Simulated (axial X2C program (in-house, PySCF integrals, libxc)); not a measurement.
TeCo: relativistic diatomic calculation

- system: TeCo, single determinant with Ω = 7/2.
- method: HF, two-component X2C with atomic mean-field Coulomb and Gaunt terms, Te dyall-cv3z, Co dyall-cv3z (cores contracted) (axial X2C program (in-house, PySCF integrals, libxc))

Input file:
```
{"zs": [52, 27], "q": 0, "bas": ["dyall-cv3z", "dyall-cv3z"], "levels": ["PBE0", "HF", "TPSS"], "cc": true, "r0": 2.31, "thr": -1.0, "nmax": 90, "npts": 10, "nst": 2, "ntry": 6}
```

The line is the task of a batch: nuclear charges, charge, bases, the levels to run, a first guess of the distance and further settings. This report covers HF with spin-orbit coupling. The log is that of the reference distance 2.298 Å.

Hardware: 1 thread of AMD EPYC (Zen 3), 24 GiB of memory available, shared host.

Launched within a batch (the task file carries these settings):
```bash
python <driver script> task.json out
```

The program's output:
```
two-component X2C + atomic mean field  HF
basis functions 232  fitting functions 1228  grid points 5800
iter        total energy     max residual
   1      -8179.517048822     3.98e-01
   2      -8179.584204670     2.75e-02
   3      -8179.603056781     1.88e-01
   4      -8179.618444149     6.54e-02
   5      -8179.623867349     8.13e-03
   6      -8179.625557667     1.69e-02
   7      -8179.626574158     1.50e-02
   8      -8179.627790792     3.87e-03
   9      -8179.628777412     1.23e-02
  10      -8179.629575492     1.25e-02
  11      -8179.630262814     4.16e-03
  12      -8179.630648078     3.62e-03
  13      -8179.630935785     6.46e-03
  14      -8179.631148994     4.23e-03
  15      -8179.631296182     1.78e-03
  16      -8179.631387040     2.22e-03
  17      -8179.631432442     1.91e-03
  18      -8179.631452272     6.20e-04
  19      -8179.631458270     3.24e-04
  20      -8179.631459871     2.87e-04
  21      -8179.631460401     1.79e-04
  22      -8179.631460830     1.47e-04
  23      -8179.631461169     1.86e-04
  24      -8179.631461443     1.01e-04
  25      -8179.631461582     4.15e-05
  26      -8179.631461633     4.03e-05
  27      -8179.631461647     2.31e-05
  28      -8179.631461651     4.89e-06
  29      -8179.631461652     3.41e-06
  30      -8179.631461652     2.35e-06
converged
one-electron -11885.46531327  Coulomb 3620.40810592  exact exchange -233.44335021  xc functional 0.00000000  nuclear repulsion 323.30931424  atomic mean-field constant -4.44021833
correlated 15  virtual 299  natural virtual 90  E(MP2) -0.378668595  MP2 remainder -0.041042371
iter   CCSD correlation   residual
   1     -0.339690472   1.53e-01
   2     -0.351109137   8.59e-02
   3     -0.357437844   6.06e-02
   4     -0.360606052   4.41e-02
   5     -0.364252539   3.20e-02
   6     -0.365792557   2.05e-02
   7     -0.366745161   1.29e-02
   8     -0.367114293   8.25e-03
   9     -0.367236724   5.26e-03
  10     -0.367410496   3.17e-03
  11     -0.367361181   1.93e-03
  12     -0.367424152   1.29e-03
  13     -0.367425852   7.99e-04
  14     -0.367431515   4.64e-04
  15     -0.367437068   2.72e-04
  16     -0.367438232   1.52e-04
  17     -0.367438654   9.54e-05
  18     -0.367438865   6.31e-05
  19     -0.367438280   3.49e-05
  20     -0.367438488   2.23e-05
  21     -0.367438330   1.65e-05
  22     -0.367438348   1.27e-05
(T) -0.0158411199675605  T1 0.1330  D1 0.4691  max T2 0.074
```

The points of the curve:

| R (Å) | E (hartree) | dipole (D; origin at the first atom, positive when the second is positive) | highest filled (eV) | lowest empty (eV) |
| --- | --- | --- | --- | --- |
| 2.160 | −8179.609125 | 4.91 | −7.86 | −1.10 |
| 2.229 | −8179.621806 | 4.27 | −8.03 | −1.05 |
| 2.298 | −8179.631462 | 3.67 | −8.07 | −0.97 |
| 2.378 | −8179.639794 | 3.24 | −7.99 | −0.87 |
| 2.459 | −8179.645474 | 3.08 | −7.94 | −0.78 |

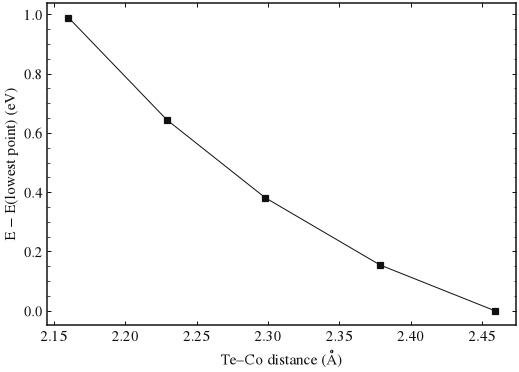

**Figure 1.** Energy at 5 bond lengths, for one set of occupations held fixed; the line joins the points. The lowest point is at 2.46 Å, the end of the range, so no minimum is bracketed. The lowest point lies 0.27 eV below Te + Co.

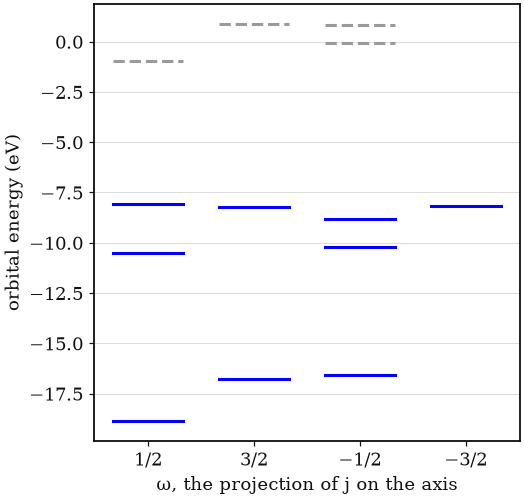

**Figure 2.** Orbital energies near the frontier at 2.30 Å, filled (solid) and empty (dashed). The highest filled spinor (1/2; 36 % Te p, 35 % Co s) lies at −8.07 eV, the lowest empty one (1/2; 53 % Te p, 34 % Co p) at −0.97 eV.

Results in brief:

- outcome: converged
- wall time: 9.5 s
- peak memory: 1 GiB

Remarks:

Hartree–Fock lacks correlation, so it usually binds too weakly. To bear in mind: 5 of the 10 points asked for were kept.
